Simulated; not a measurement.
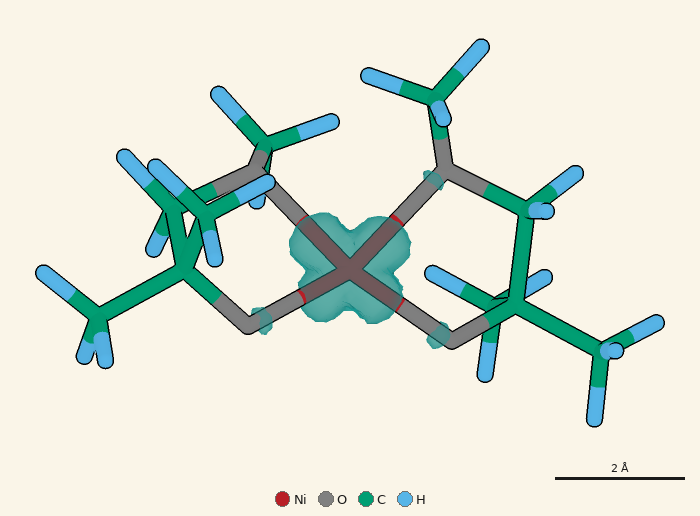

Figure. C10H22NiO4 (cis-Ni(mmp)2) (charge −1, doublet). Isosurface of the spin density at +0.05 e/Å³ (teal), seen at a tilt.

Geometry: r2SCAN-D4/def2-SVP.

These are results of an electronic-structure code, UKS PBE0-D4/def2-TZVP, not measurements.

```
atom    x (Å)    y (Å)    z (Å)
  Ni   0.3847  -0.3850  -0.0038
   O   2.2690   0.0318   0.1169
   C   2.5133   1.3533  -0.0786
   C   2.2974   1.7612  -1.5596
   C   3.9530   1.7082   0.3470
   C   1.5524   2.1768   0.8164
   O   0.2230   1.7632   0.5049
   C  -0.6888   1.9478   1.5570
   H   2.9710   1.1524  -2.1853
   H   1.2622   1.4928  -1.8334
   H   2.4769   2.8354  -1.7690
   H   4.6531   1.1252  -0.2740
   H   4.1070   1.3999   1.3949
   H   4.1943   2.7837   0.2431
   H   1.6288   3.2807   0.6886
   H   1.7744   1.9163   1.8710
   H  -1.6538   1.5319   1.2327
   H  -0.8024   3.0268   1.8055
   H  -0.3607   1.3995   2.4624
   O  -0.0342  -2.2678  -0.1388
   C  -1.3539  -2.5133   0.0673
   C  -1.7471  -2.3115   1.5543
   C  -1.7138  -3.9487  -0.3685
   C  -2.1856  -1.5435  -0.8101
   O  -1.7682  -0.2173  -0.4900
   C  -1.9624   0.7046  -1.5315
   H  -1.1325  -2.9914   2.1675
   H  -1.4753  -1.2792   1.8354
   H  -2.8192  -2.4925   1.7726
   H  -1.1251  -4.6549   0.2398
   H  -1.4160  -4.0927  -1.4210
   H  -2.7883  -4.1904  -0.2564
   H  -3.2883  -1.6205  -0.6722
   H  -1.9357  -1.7554  -1.8694
   H  -1.5428   1.6663  -1.2020
   H  -3.0437   0.8211  -1.7685
   H  -1.4230   0.3850  -2.4452
```

Which atoms carry the spin?

Answer. The unpaired spin (1 electron) lies mostly on Ni1 (about 1.0), in electrons by Hirshfeld's partition.

Time and hardware: the PBE0-D4/def2-TZVP single point behind this (37 atoms in its input) needed 9 s (wall time) on one NVIDIA H100 GPU, with 2 threads of AMD EPYC 7R13. The command was `dft run in.yaml --threads 2 --pin off --events-out ev --progress --plain --max-ram 22528MiB --backend cuda --devices 0, --max-vram 18GiB`. The host and GPU were shared, so the time is rough. The program was a development build.
